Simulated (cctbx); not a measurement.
# What bonding does to the structure factors of ZrSe₂

ZrSe₂ (space group P3̄m1, No. 164), with a = 3.821 Å and c = 6.706 Å. Static structure factors of the conventional cell, from a PBE density from GPAW (a 450 eV cutoff and 6 × 6 × 3 k-points), are set against those of free spherical atoms at the same places. The geometry is the one relaxed with PBE. The right panel gives the relative changes of the structure factors for X-rays and for electrons, without the weakest reflections.

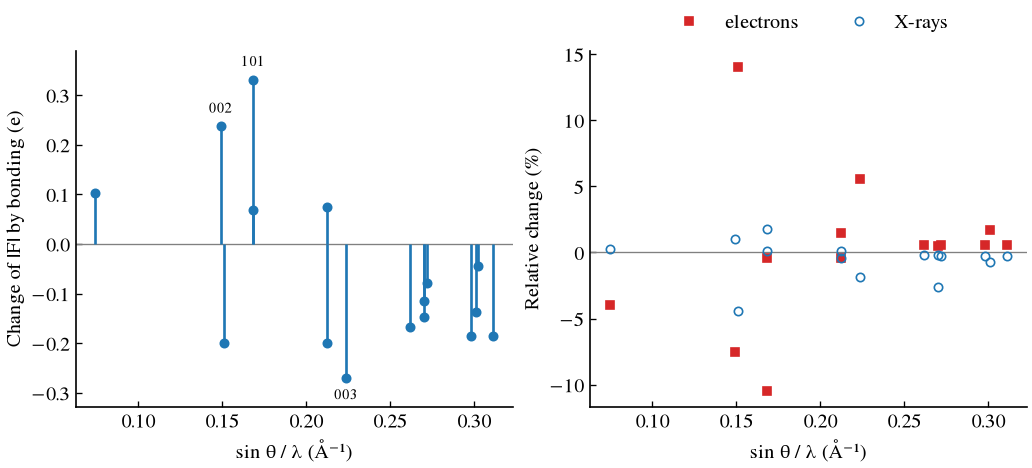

Among the reflections shown the largest change is on 101: |F| goes from 18.92 to 19.25 e, a change of +1.7 %. Electrons feel the nuclei and the electrons together, and at low angles the two nearly cancel, so the same change of density weighs more: for electrons the structure factor of 100 changes by 14.0 %, for X-rays by −4.4 %.

| reflection | d (Å) | free atoms (e) | crystal (e) | change (e) |
| --- | --- | --- | --- | --- |
| 001 | 6.706 | 44.43 | 44.53 | 0.103 |
| 002 | 3.353 | 23.41 | 23.65 | 0.237 |
| 100 | 3.309 | 4.57 | 4.37 | −0.200 |
| 101 | 2.967 | 18.92 | 19.25 | 0.331 |
| 1 0 −1 | 2.967 | 78.75 | 78.82 | 0.068 |
| 102 | 2.355 | 47.30 | 47.10 | −0.199 |
| 1 0 −2 | 2.355 | 66.07 | 66.15 | 0.074 |
| 003 | 2.235 | 14.45 | 14.18 | −0.270 |

Values given without a source come from calculations.

Measured cost of this study's runs, whether or not they are used above (ZrSe2), on shared hosts:

| program | run | level | atoms | k-mesh | cutoff | hardware | wall time |
| --- | --- | --- | --- | --- | --- | --- | --- |
| GPAW | SCF and density | PBE | 3 | 6×6×3 | 450 eV | 4 MPI ranks of Arm Neoverse V1 | 6.4 s |
| cctbx | structure factors | – | – | – | – | 1 thread of Arm Neoverse V1 | 0.25 s |

Each time is that of one step. Some steps read the files of earlier runs, which need not all be listed here.
